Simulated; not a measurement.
# 1T-PbO₂ monolayer: how its atoms lie

1T-PbO₂ monolayer; a = 3.398 Å in the plane. This is the relaxed structure, by PBE with D3(BJ) dispersion.

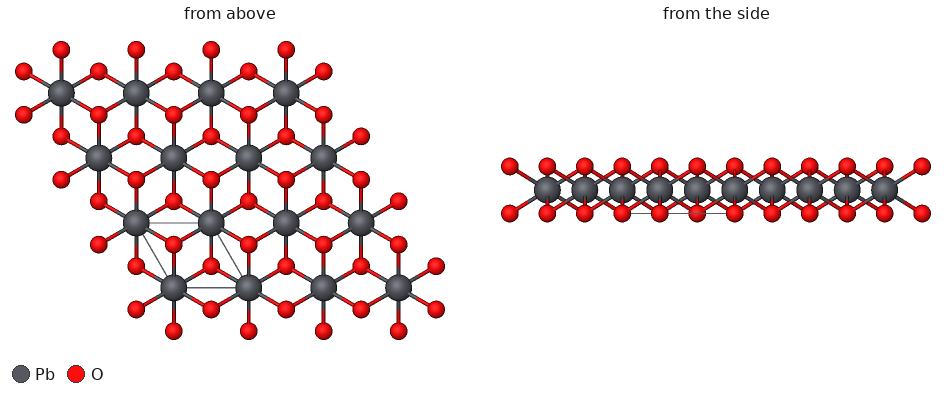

From bottom to top the planes hold O, Pb, O, and the layer measures 2.13 Å from the lowest to the highest nuclei. Around each Pb lie six O, at the corners of a distorted octahedron, 2.23 Å away. Seen from above, the upper and lower neighbours of Pb show at different places, turned by about 60°, which tells the octahedron from a prism.

The run (cell relaxation, PBE-D3(BJ), PbO2, 3 atoms, k-mesh 12×12×1, cutoff 420 eV) took 34 s on 2 threads of Arm Neoverse V1, shared host.
